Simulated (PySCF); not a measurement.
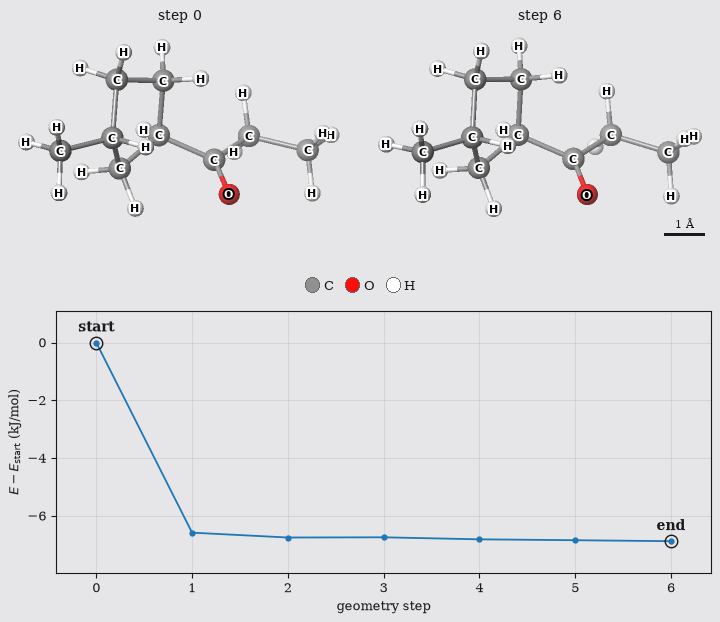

First and last geometry of a relaxation of C9H16O, with the history of the run. Style: ball-and-stick. Shown at a tilt.

The start comes from GFN2-xTB.

All numbers below come from PBE0-D3(BJ)/def2-SVP geometry optimisation, gas phase (PySCF 2.14.0, density-fitted response routines). 

What do the curves and the structures tell?

It converged. The energy falls by 6.88 kJ/mol in 6 geometry steps. The atom that moves furthest after the best rigid fit is an H atom (0.16 Å). By element the largest moves are H 0.16 Å, C 0.09 Å, O 0.05 Å. Near-neighbour distances that change, for instance: C–H 1.094 → 1.106 Å, C–C 1.550 → 1.560 Å, C–O 1.204 → 1.209 Å. Among the angles between lasting bonds that change: H–C–H 107.3° → 104.7°, C–C–C 113.8° → 116.1°.

Timing: the PBE0-D3(BJ)/def2-SVP geometry optimisation behind this (26 atoms in its input) needed 2.1 min on one thread of Intel Xeon 6975P-C, with a peak memory of 0.95 GiB. The host was shared, so the time is rough.
